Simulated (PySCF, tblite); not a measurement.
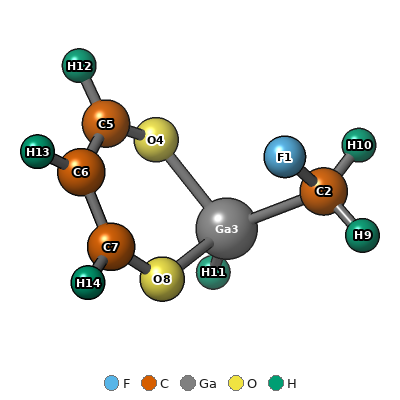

The molecule: C₄H₆FGaO₂, SMILES F[CH2][Ga@@H-]1[O]C=CC=[O+]1, singlet.

GIAO shifts, PBE0/pcSseg-1, PySCF 2.14.0, at a GFN2-xTB geometry (a minimum by its frequencies), against TMS for ¹³C and TMS for ¹H computed at the same level. Gas phase, fully decoupled, line heights follow the number of nuclei, widths are arbitrary (no quadrupolar broadening); values of one conformer, averaged over methyl-type rotors and exact or near symmetry; other conformers aren't averaged in.

Q: Predict the ¹³C spectrum.

A: 3 signals.


| δ (ppm) | nuclei | atoms |
| --- | --- | --- |
| 192.6 | 2 | C5, C7 |
| 108.7 | 1 | C6 |
| 89.6 | 1 | C2 |

Q: How many ¹H lines appear, and where?

A: 4 signals.


| δ (ppm) | nuclei | atoms |
| --- | --- | --- |
| 8.52 | 2 | H12, H14 |
| 5.55 | 1 | H13 |
| 5.28 | 2 | H9, H10 |
| 5.17 | 1 | H11 |

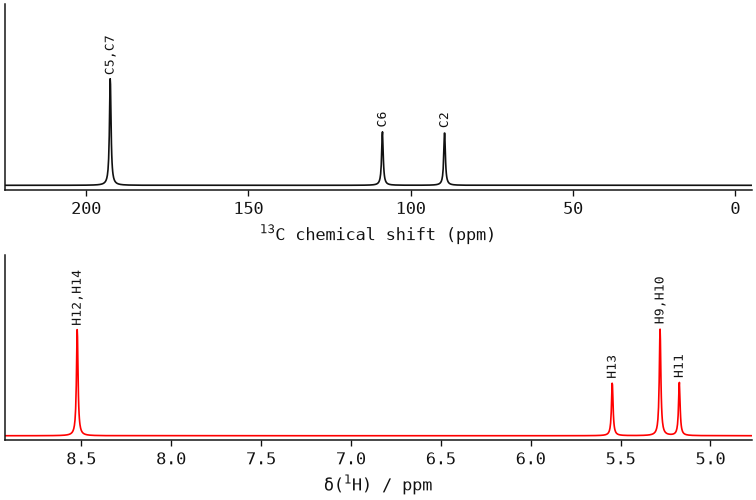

Known limits of this run: the tight-binding geometry is rougher than a DFT one and adds to the error; relativity, spin-orbit coupling included, is left out, which matters for Ga nuclei and their neighbours.

Wall times with 14 atoms in the input: PBE0/pcSseg-1 NMR shielding in PySCF, 26 s, on one thread of Arm Neoverse V2. Time covers all that its run computed. The hosts were shared with other jobs.
